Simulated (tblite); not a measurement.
Run report: C4H4Al (charge −1), geometry relaxation

System: C4H4Al, charge −1, SMILES C#[C][AlH2-][C]#C.
Method: GFN2-xTB, R-SCC, ALPB solvent methanol (tblite 0.8.0).

The geometry comes from this level: GFN2-xTB.

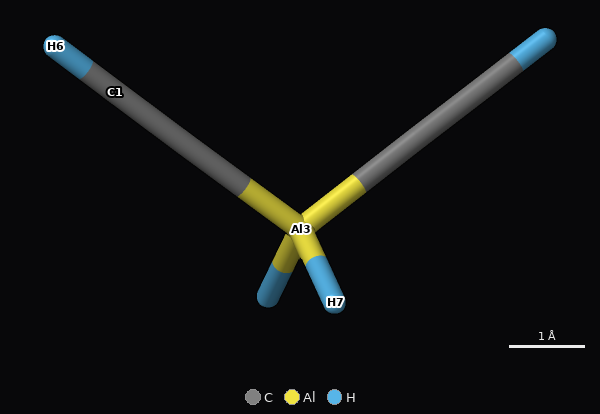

**Figure 1.** The structure as given in the input (stick view, seen at a tilt; atoms are numbered from 1 in the order of the input). Sticks mark near contacts.

Input (xtb_job.py):
```python
# GFN2-xTB geometry optimisation with ASE
import json
import numpy as np
from ase import Atom, Atoms
from tblite.ase import TBLite
from ase.units import kcal, mol as mol_
from ase.units import Debye
from ase.optimize import BFGSLineSearch

atoms = Atoms([
    Atom("C", (2.315700, -0.126510, 1.495530)),
    Atom("C", (1.529280, -0.208520, 0.577820)),
    Atom("Al", (0.213810, -0.336960, -0.936580)),
    Atom("C", (-1.580070, 0.311780, -0.303310)),
    Atom("C", (-2.668420, 0.690800, 0.070020)),
    Atom("H", (3.002730, -0.051650, 2.301140)),
    Atom("H", (0.715230, 0.569300, -2.177270)),
    Atom("H", (0.091940, -1.872170, -1.428600)),
    Atom("H", (-3.620210, 1.023930, 0.401240)),
])
start = atoms.get_positions()

atoms.calc = TBLite(
    method="GFN2-xTB",
    charge=-1,
    accuracy=0.1,
    solvation=("alpb", "methanol"),
    verbosity=0,
)
opt = BFGSLineSearch(atoms, trajectory="opt.traj", logfile="-")
done = opt.run(fmax=0.005, steps=500)
print("converged:", done, "after", opt.nsteps, "steps")
print(f"E: {atoms.get_potential_energy() / (kcal / mol_):.6f} kcal/mol")
print(f"Dipole: {np.linalg.norm(atoms.get_dipole_moment()) / Debye:.4f} D")
for a, q in zip(atoms, atoms.get_charges()):
    print(f"{a.symbol}{a.index + 1} {q:+.4f}")
print("Final positions (angstrom):")
for a in atoms:
    print(f"{a.symbol:<2} {a.x:12.6f} {a.y:12.6f} {a.z:12.6f}")
print(f"largest displacement {np.linalg.norm(atoms.positions - start, axis=1).max():.4f} angstrom")
json.dump(dict(energy=atoms.get_potential_energy(), forces=atoms.get_forces().tolist(), dipole=atoms.get_dipole_moment().tolist(), charges=atoms.get_charges().tolist(),
               symbols=atoms.get_chemical_symbols(), start=start.tolist(), final=atoms.positions.tolist(), success=bool(done)), open("results.json", "w"))
```

Run on 1 thread of Arm Neoverse V1, 24 GiB of memory available, shared host.

Command:
```bash
python xtb_job.py
```

What the program printed:
```
Step[ FC]     Time          Energy          fmax
BFGSLineSearch:    0[  0] 17:31:43     -322.185426       0.9227
BFGSLineSearch:    1[  2] 17:31:43     -322.202182       0.9111
BFGSLineSearch:    2[  4] 17:31:43     -322.216555       0.1134
BFGSLineSearch:    3[  6] 17:31:43     -322.217374       0.0924
BFGSLineSearch:    4[  7] 17:31:43     -322.219210       0.1468
BFGSLineSearch:    5[  9] 17:31:43     -322.219820       0.1145
BFGSLineSearch:    6[ 10] 17:31:43     -322.220399       0.0165
BFGSLineSearch:    7[ 12] 17:31:43     -322.220613       0.0615
BFGSLineSearch:    8[ 14] 17:31:43     -322.220743       0.0585
BFGSLineSearch:    9[ 16] 17:31:43     -322.221249       0.0868
BFGSLineSearch:   10[ 18] 17:31:43     -322.223108       0.2440
BFGSLineSearch:   11[ 20] 17:31:43     -322.225045       0.1844
BFGSLineSearch:   12[ 21] 17:31:43     -322.225334       0.1366
BFGSLineSearch:   13[ 23] 17:31:43     -322.226043       0.2044
BFGSLineSearch:   14[ 25] 17:31:43     -322.226851       0.1188
BFGSLineSearch:   15[ 26] 17:31:43     -322.227185       0.0307
BFGSLineSearch:   16[ 27] 17:31:43     -322.227402       0.0378
BFGSLineSearch:   17[ 28] 17:31:43     -322.227585       0.0491
BFGSLineSearch:   18[ 29] 17:31:43     -322.227812       0.0691
BFGSLineSearch:   19[ 30] 17:31:43     -322.228008       0.0497
BFGSLineSearch:   20[ 31] 17:31:43     -322.228208       0.0551
BFGSLineSearch:   21[ 32] 17:31:43     -322.228299       0.0509
BFGSLineSearch:   22[ 33] 17:31:44     -322.228340       0.0266
BFGSLineSearch:   23[ 34] 17:31:44     -322.228370       0.0154
BFGSLineSearch:   24[ 35] 17:31:44     -322.228383       0.0103
BFGSLineSearch:   25[ 37] 17:31:44     -322.228387       0.0067
BFGSLineSearch:   26[ 39] 17:31:44     -322.228390       0.0025
converged: True after 26 steps
E: -7430.763249 kcal/mol
Dipole: 5.3385 D
C1 -0.1142
C2 -0.1706
Al3 +0.3113
C4 -0.1707
C5 -0.1143
H6 +0.0325
H7 -0.4038
H8 -0.4027
H9 +0.0324
Final positions (angstrom):
C      2.469316    -0.185769     1.476245
C      1.563726    -0.201619     0.671461
Al     0.174222    -0.265786    -0.743535
C     -1.656293     0.335905    -0.269197
C     -2.798587     0.685251    -0.066295
H      3.250650    -0.167626     2.189081
H      0.706078     0.630856    -2.048969
H      0.083018    -1.824911    -1.334224
H     -3.792142     0.993698     0.125424
largest displacement 0.3264 angstrom
```

Trajectory as extended XYZ (Å, eV, eV/Å), 12 of the 27 frames kept, from step=0 to step=26:
```
9
Properties=species:S:1:pos:R:3:forces:R:3 step=0 energy=-322.18543
C     2.3157   -0.1265    1.4955    0.0643   0.0037   0.0542
C     1.5293   -0.2085    0.5778   -0.0492  -0.0556  -0.2171
Al    0.2138   -0.3370   -0.9366   -0.1828   0.3089   0.8500
C    -1.5801    0.3118   -0.3033    0.1224  -0.0853  -0.1682
C    -2.6684    0.6908    0.0700   -0.0775   0.0191   0.0086
H     3.0027   -0.0517    2.3011   -0.0787  -0.0070  -0.0789
H     0.7152    0.5693   -2.1773    0.0786   0.0394  -0.2486
H     0.0919   -1.8722   -1.4286    0.0180  -0.1943  -0.1784
H    -3.6202    1.0239    0.4012    0.1048  -0.0289  -0.0217
9
Properties=species:S:1:pos:R:3:forces:R:3 step=2 energy=-322.21656
C     2.3140   -0.1269    1.4922    0.0726   0.0055   0.0726
C     1.5320   -0.2113    0.5712    0.1017  -0.0120   0.0487
Al    0.2031   -0.3188   -0.8867   -0.0018   0.0054   0.0077
C    -1.5801    0.3092   -0.3110   -0.1079   0.0186  -0.0204
C    -2.6657    0.6894    0.0679   -0.0960   0.0278   0.0208
H     2.9988   -0.0520    2.2973   -0.0363  -0.0089  -0.0521
H     0.7199    0.5714   -2.1920    0.0044  -0.0283  -0.0222
H     0.0931   -1.8836   -1.4393    0.0114   0.0081  -0.0347
H    -3.6150    1.0226    0.4003    0.0519  -0.0160  -0.0204
9
Properties=species:S:1:pos:R:3:forces:R:3 step=5 energy=-322.21982
C     2.3224   -0.1268    1.4985    0.0849   0.0009   0.0769
C     1.5477   -0.2151    0.5728   -0.0505  -0.0085  -0.0730
Al    0.2017   -0.3158   -0.8798    0.0041  -0.0016   0.0024
C    -1.5946    0.3095   -0.3201   -0.1006   0.0286   0.0177
C    -2.6772    0.6918    0.0685    0.0909  -0.0370  -0.0508
H     3.0054   -0.0525    2.3026    0.0118  -0.0027   0.0038
H     0.7209    0.5645   -2.1972   -0.0025  -0.0147   0.0125
H     0.0959   -1.8814   -1.4476    0.0052   0.0202   0.0002
H    -3.6223    1.0257    0.4023   -0.0434   0.0148   0.0103
9
Properties=species:S:1:pos:R:3:forces:R:3 step=7 energy=-322.22061
C     2.3336   -0.1300    1.4988   -0.0027  -0.0003  -0.0037
C     1.5549   -0.2160    0.5743    0.0228   0.0056   0.0405
Al    0.2011   -0.3139   -0.8732   -0.0372   0.0099  -0.0020
C    -1.6059    0.3093   -0.3273    0.0569  -0.0187  -0.0139
C    -2.6869    0.6925    0.0618   -0.0206   0.0063   0.0046
H     3.0149   -0.0547    2.3054   -0.0035  -0.0101  -0.0316
H     0.7204    0.5582   -2.1924    0.0053   0.0140   0.0056
H     0.0984   -1.8733   -1.4484    0.0000  -0.0100   0.0110
H    -3.6305    1.0280    0.4008   -0.0210   0.0032  -0.0105
9
Properties=species:S:1:pos:R:3:forces:R:3 step=9 energy=-322.22125
C     2.3449   -0.1351    1.4947   -0.0124   0.0080   0.0123
C     1.5517   -0.2126    0.5820   -0.0058   0.0005   0.0093
Al    0.1938   -0.3100   -0.8663    0.0811  -0.0108   0.0291
C    -1.6100    0.3084   -0.3292   -0.0203   0.0075   0.0029
C    -2.6946    0.6915    0.0500    0.0106  -0.0022   0.0070
H     3.0315   -0.0629    2.2971    0.0045  -0.0132  -0.0360
H     0.7213    0.5623   -2.1778    0.0032   0.0237  -0.0170
H     0.0997   -1.8684   -1.4368   -0.0076  -0.0266  -0.0014
H    -3.6383    1.0269    0.3863   -0.0533   0.0130  -0.0061
9
Properties=species:S:1:pos:R:3:forces:R:3 step=12 energy=-322.22533
C     2.3991   -0.1559    1.4872    0.0922  -0.0034   0.0788
C     1.5418   -0.1980    0.6338   -0.1039  -0.0054  -0.0886
Al    0.1830   -0.2914   -0.8123    0.0069   0.0008   0.0033
C    -1.6489    0.3106   -0.3379    0.0652  -0.0089   0.0152
C    -2.7484    0.6909   -0.0017   -0.0645   0.0225   0.0120
H     3.1449   -0.1187    2.2366   -0.0025   0.0032  -0.0009
H     0.7325    0.5995   -2.1146   -0.0107  -0.0169   0.0050
H     0.1065   -1.8611   -1.3789    0.0046   0.0200  -0.0051
H    -3.7104    1.0241    0.2879    0.0126  -0.0118  -0.0197
9
Properties=species:S:1:pos:R:3:forces:R:3 step=14 energy=-322.22685
C     2.4240   -0.1686    1.4828    0.1018  -0.0050   0.0611
C     1.5347   -0.1942    0.6616   -0.0536   0.0003  -0.0459
Al    0.1772   -0.2803   -0.7823   -0.0064   0.0005  -0.0019
C    -1.6576    0.3195   -0.3181   -0.0110   0.0107   0.0204
C    -2.7743    0.6911   -0.0298    0.0089  -0.0051  -0.0110
H     3.2004   -0.1454    2.2021   -0.0325   0.0047  -0.0069
H     0.7309    0.6069   -2.0836   -0.0090   0.0000   0.0004
H     0.1136   -1.8457   -1.3562   -0.0100   0.0026  -0.0052
H    -3.7488    1.0166    0.2236    0.0119  -0.0086  -0.0111
9
Properties=species:S:1:pos:R:3:forces:R:3 step=17 energy=-322.22758
C     2.4498   -0.1793    1.4765   -0.0363   0.0014  -0.0250
C     1.5354   -0.1928    0.6810    0.0469  -0.0032   0.0142
Al    0.1736   -0.2723   -0.7596    0.0058  -0.0003   0.0034
C    -1.6596    0.3293   -0.2939   -0.0298   0.0058   0.0040
C    -2.7908    0.6901   -0.0511    0.0280  -0.0106  -0.0066
H     3.2339   -0.1610    2.1860    0.0021   0.0003   0.0065
H     0.7226    0.6125   -2.0644   -0.0047   0.0109   0.0040
H     0.1102   -1.8338   -1.3458   -0.0161  -0.0012   0.0056
H    -3.7752    1.0073    0.1713    0.0042  -0.0032  -0.0062
9
Properties=species:S:1:pos:R:3:forces:R:3 step=19 energy=-322.22801
C     2.4662   -0.1848    1.4736    0.0194   0.0055   0.0454
C     1.5464   -0.1941    0.6852   -0.0056  -0.0101  -0.0399
Al    0.1732   -0.2680   -0.7461    0.0033   0.0021   0.0024
C    -1.6589    0.3338   -0.2787   -0.0166   0.0004  -0.0005
C    -2.7978    0.6876   -0.0642    0.0084  -0.0034   0.0014
H     3.2509   -0.1683    2.1837   -0.0124  -0.0017  -0.0202
H     0.7129    0.6228   -2.0523    0.0011   0.0041   0.0058
H     0.0955   -1.8284   -1.3385   -0.0039   0.0060   0.0101
H    -3.7885    0.9995    0.1372    0.0061  -0.0029  -0.0046
9
Properties=species:S:1:pos:R:3:forces:R:3 step=21 energy=-322.22830
C     2.4717   -0.1868    1.4750    0.0368   0.0017   0.0351
C     1.5578   -0.1971    0.6801   -0.0316  -0.0057  -0.0372
Al    0.1733   -0.2654   -0.7400   -0.0010   0.0010  -0.0002
C    -1.6599    0.3332   -0.2749   -0.0333   0.0137   0.0119
C    -2.8013    0.6855   -0.0704    0.0275  -0.0087  -0.0037
H     3.2585   -0.1719    2.1821   -0.0055   0.0001  -0.0031
H     0.7089    0.6314   -2.0436    0.0021  -0.0006  -0.0015
H     0.0852   -1.8249   -1.3300    0.0051   0.0003   0.0004
H    -3.7941    0.9959    0.1217   -0.0003  -0.0018  -0.0017
9
Properties=species:S:1:pos:R:3:forces:R:3 step=24 energy=-322.22838
C     2.4716   -0.1867    1.4756   -0.0005  -0.0003  -0.0010
C     1.5634   -0.2013    0.6738   -0.0026   0.0002  -0.0026
Al    0.1736   -0.2649   -0.7407    0.0008  -0.0001   0.0000
C    -1.6574    0.3361   -0.2675    0.0097  -0.0020  -0.0026
C    -2.8004    0.6852   -0.0687   -0.0054   0.0017   0.0008
H     3.2548   -0.1697    2.1861    0.0042   0.0000   0.0044
H     0.7062    0.6316   -2.0460   -0.0012   0.0010  -0.0004
H     0.0826   -1.8236   -1.3319    0.0000  -0.0009  -0.0006
H    -3.7945    0.9934    0.1192   -0.0050   0.0005   0.0020
9
Properties=species:S:1:pos:R:3:forces:R:3 step=26 energy=-322.22839
C     2.4693   -0.1858    1.4763    0.0010   0.0000   0.0009
C     1.5637   -0.2016    0.6715   -0.0005   0.0000  -0.0002
Al    0.1742   -0.2658   -0.7435    0.0001   0.0004  -0.0002
C    -1.6563    0.3359   -0.2692    0.0007  -0.0001  -0.0004
C    -2.7986    0.6853   -0.0663   -0.0019   0.0004   0.0016
H     3.2506   -0.1676    2.1891   -0.0004  -0.0003  -0.0006
H     0.7061    0.6309   -2.0490   -0.0004   0.0001  -0.0004
H     0.0830   -1.8249   -1.3342    0.0001   0.0008  -0.0002
H    -3.7921    0.9937    0.1254    0.0012  -0.0013  -0.0006
```

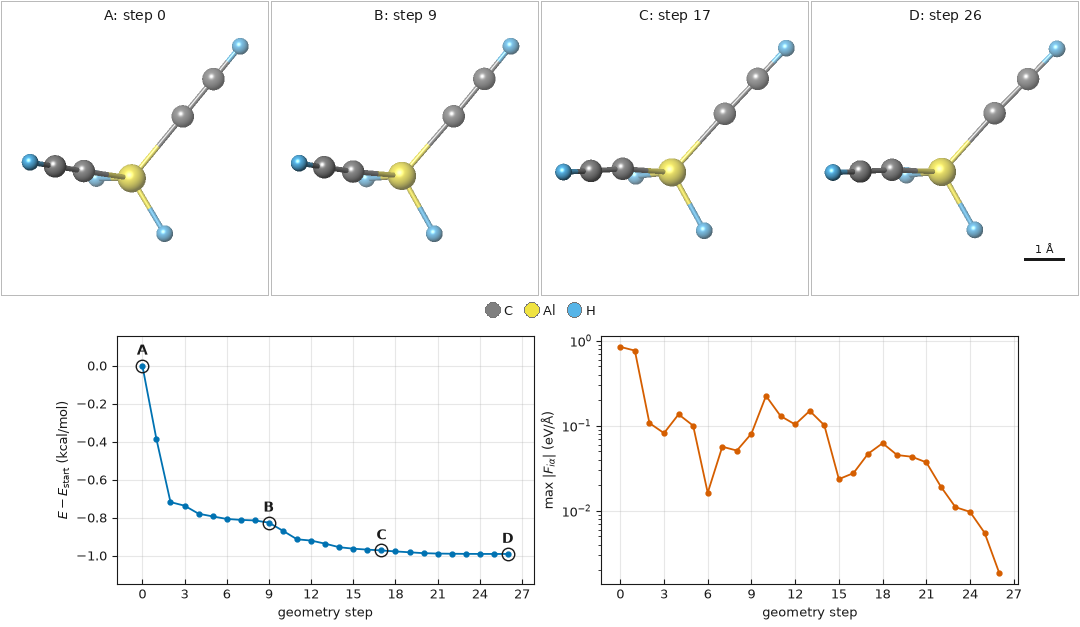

**Figure 2.** Frames of the relaxation (ball-and-stick view, seen at a tilt) above the curves, on which the letters mark them (steps are counted from 0).

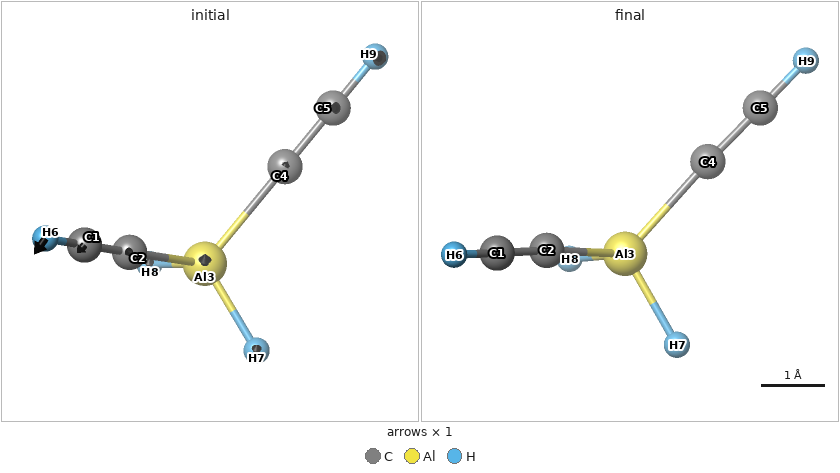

**Figure 3.** Before (left) and after (right) the relaxation, at one scale (ball-and-stick view, seen at a tilt). The black arrows give the displacements, at true length. The largest move after the best rigid fit is that of H6, 0.31 Å. Largest moves by element: H 0.31 Å, Al 0.21 Å, C 0.18 Å. Distances before and after: Al3–H7 1.616 → 1.671 Å, Al3–C4 2.010 → 1.984 Å. Among the angles that change: C2–Al3–C4 109.0° → 117.8°, H7–Al3–H8 108.8° → 104.0°, C1–C2–Al3 179.6° → 176.0°. Over 26 geometry steps the energy falls by 0.99 kcal/mol. The largest force component goes from 0.85 to 0.0019 eV/Å. (Atoms are counted from 1 in the order of the input.)

Summary:

- outcome: converged
- total energy: −11.841675 hartree
- largest force: 0.003 eV/Å
- wall time: 0.91 s
- peak memory: 0.089 GiB
